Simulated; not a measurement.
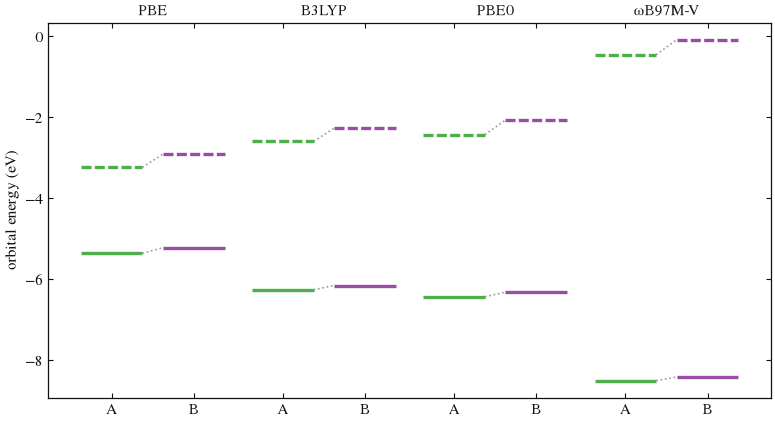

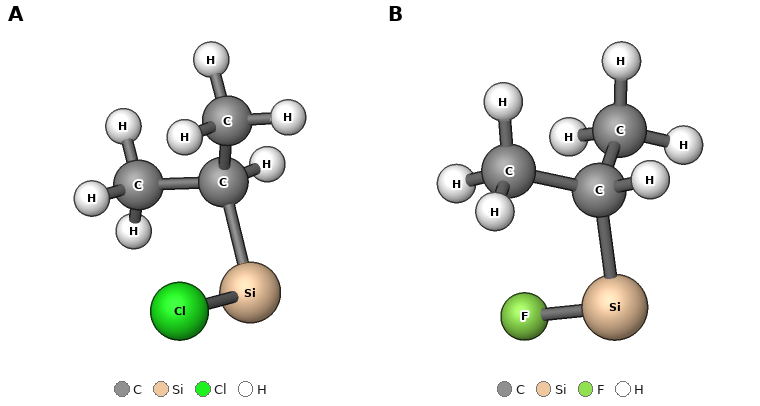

One change: A, C₃H₇ClSi (SMILES CC(C)[Si]Cl), becomes B, C₃H₇FSi (SMILES CC(C)[Si]F). Cl on Si is replaced by F. HOMO (solid) and LUMO (dashed) computed in def2-TZVPP at PBE0-D4/def2-TZVP geometries, both minima by their frequencies, gas phase.

### What does the change do to HOMO and LUMO?

PBE: the HOMO rises by 0.14 eV, the LUMO rises by 0.33 eV, and the separation goes from 2.12 to 2.31 eV. B3LYP: the HOMO rises by 0.10 eV, the LUMO rises by 0.33 eV, and the separation goes from 3.66 to 3.89 eV. PBE0: the HOMO rises by 0.11 eV, the LUMO rises by 0.36 eV, and the separation goes from 4.01 to 4.25 eV. ωB97M-V: the HOMO rises by 0.09 eV, the LUMO rises by 0.37 eV, and the separation goes from 8.05 to 8.33 eV.

### Do the functionals agree on the effect?

They agree on the direction for both levels; the HOMO shift lies between 0.09 and 0.14 eV and the LUMO shift between 0.33 and 0.37 eV, while the separations themselves differ by up to 6.0 eV between functionals.

Note: one conformer of each flexible molecule.
